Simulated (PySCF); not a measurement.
Core-level calculation of C2H6GeOS

C2H6GeOS, SMILES C[C](=O)[GeH2][SH], computed with delta-SCF UKS HF, pcX-2 on the ionised atom, pcseg-1 elsewhere, spin-free X2C (PySCF 2.14.0).

The run did not end well.

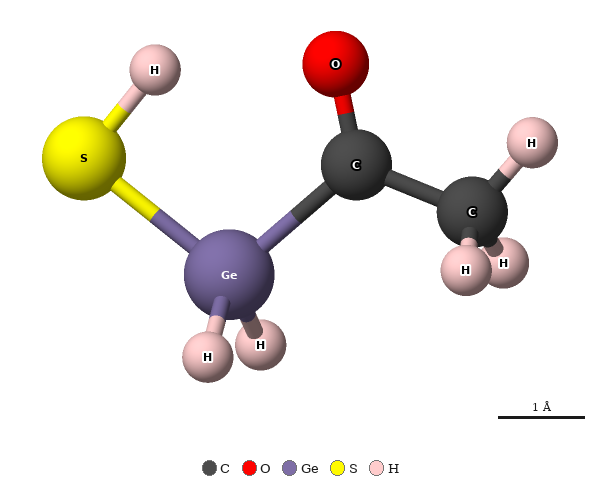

Fig. 1: The structure as given in the input (ball-and-stick view, seen at a tilt). Sticks mark near contacts. Bond lengths as drawn: C–C 1.50 Å, C–Ge 2.02 Å, C–H 1.10 Å, C–O 1.21 Å, Ge–H 1.54 Å, Ge–S 2.21 Å and H–S 1.36 Å.

Input
```
{"job": {"kind": "xps", "xc": "HF"}, "charge": 0, "multiplicity": 1}
C     -1.606354    -0.223101    -0.041313
C     -0.155454    -0.306904     0.333876
O      0.254811    -1.042055     1.197134
Ge     1.172432     0.864806    -0.648050
S      3.083548     0.315359     0.316470
H     -1.965733     0.809149     0.101594
H     -1.728190    -0.456874    -1.111422
H     -2.201418    -0.917345     0.568290
H      1.155402     0.546173    -2.156264
H      0.817139     2.352505    -0.452575
H      2.382139    -0.544681     1.105480
```

The first line tells a small driver script what to run in PySCF; the rest is the geometry in Å.

Hardware: 1 CPU thread, shared host.

Launched with:
```bash
OMP_NUM_THREADS=1 python <driver script> task.json out
```

Log
```
ground state, core basis on atom 0 (C), 148 functions
  cycle   1  E = -2644.80481502  |g| = 7.25e-01
  cycle   2  E = -2644.87688621  |g| = 6.08e-01
  cycle   3  E = -2644.94860602  |g| = 7.10e-02
  cycle   4  E = -2644.95105500  |g| = 2.66e-02
  cycle   5  E = -2644.95141159  |g| = 9.23e-03
  cycle   6  E = -2644.95148085  |g| = 3.93e-03
  cycle   7  E = -2644.95149158  |g| = 1.29e-03
  cycle   8  E = -2644.95149261  |g| = 3.49e-04
  E(ground) = -2644.95149261 Eh
hole in C 1s of atom 0
  cycle   1  E = -2633.69118287  |g| = 1.49e+00
  cycle   2  E = -2634.04522237  |g| = 7.65e-01
[... 252 cycles left out ...]
  cycle   8  E = -2554.03060741  |g| = 7.43e-04
  cycle   9  E = -2554.03060858  |g| = 3.22e-04
  E(ion) = -2554.03060858 Eh   <S^2> = 0.7538   hole on atom = 1.000   binding energy = 2477.749 eV
hole in S 2p of atom 4
  cycle   1  E = -2638.45647989  |g| = 1.49e+00
  cycle   2  E = -2638.82437754  |g| = 5.43e-01
  cycle   3  E = -2638.88029258  |g| = 3.03e-02
  cycle   4  E = -2638.88086413  |g| = 1.18e-02
  cycle   5  E = -2638.88096653  |g| = 4.64e-03
  cycle   6  E = -2638.88099316  |g| = 2.12e-03
  cycle   7  E = -2638.88099796  |g| = 9.75e-04
  cycle   8  E = -2638.88099904  |g| = 4.07e-04
  E(ion) = -2638.88099904 Eh   <S^2> = 0.7575   hole on atom = 1.001   binding energy = 168.852 eV
  2p3/2 = 168.477 eV   2p1/2 = 169.662 eV
```

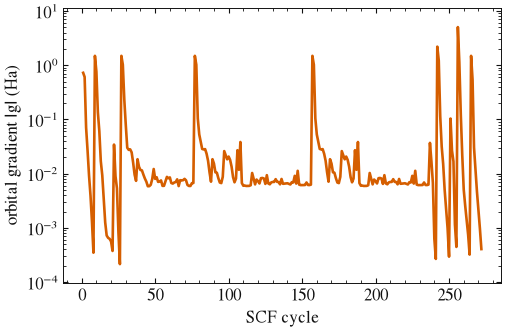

Fig. 2: Convergence of the self-consistent field: orbital gradient |g| against the SCF cycle. All cycles printed in the log are drawn one after another.

What the run reported

```csv
quantity,value
outcome,not converged
wall time,80 s
peak memory,0.58 GiB
```

The run did not converge. At least one of its steps failed, so the values that rest on that step are not results. The core-hole state is spin-contaminated. Checks after the run noted: C1s on atom 1: valence filled by overlap, may be an excited ion; C1s on atom 1: not converged or hole moved.

Hardware: one thread of Arm Neoverse V2. The machine was shared with other jobs.
